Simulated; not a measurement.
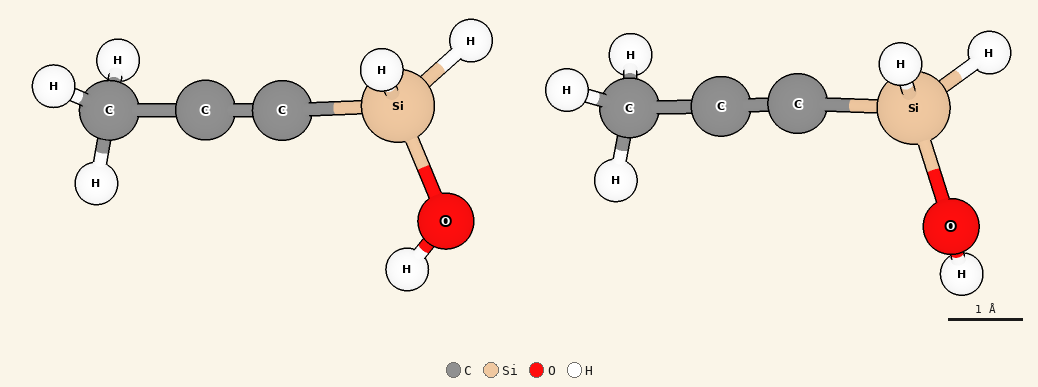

Two geometries of C3H6OSi, drawn at one scale. One is the start of a relaxation, the other its converged end. The picture is a ball-and-stick view, seen at a tilt.

Method: RKS B3LYP-D4/6-31G. Set-up: no spin polarisation; force threshold 0.02 eV/Å; at most 50 steps.

Which one is relaxed?

Answer. The right one is the relaxed one. The run was meant to prepare an end point of a later path (hydrogen shift) calculation, from a guessed geometry; whether the relaxed structure still is that end point isn't judged here. After 11 accepted moves (14 points after the start) the energy has fallen by 35.6 kJ/mol. Largest force component: 3.1 eV/Å at the start, 0.0073 eV/Å at the end. The line search rejected the trial steps at points 2, 6, 8 of the run, counted from 0. The forces were under the threshold at step 12 (counted from 0), but the run went on from there. The largest move after the best rigid fit is that of an H atom, 0.49 Å. Largest moves by element: H 0.49 Å, O 0.30 Å, C 0.11 Å, Si 0.08 Å. Near-neighbour distances that change, for instance: H–Si 1.406 → 1.491 Å, C–H 1.022 → 1.096 Å, C–Si 1.895 → 1.845 Å, C–C 1.495 → 1.458 Å. Bond angles that change, for instance: Si–O–H 114.1° → 122.4°, O–Si–H 111.0° → 104.1°, C–C–H 106.0° → 111.4°. Among other motions, groups turn about O–Si by about 55°. The run took 44 s on 1 thread of Arm Neoverse V2, with other jobs on the host, peak memory 0.14 GiB.

Limits of the set-up: the basis has no polarisation functions, which atoms past neon need.
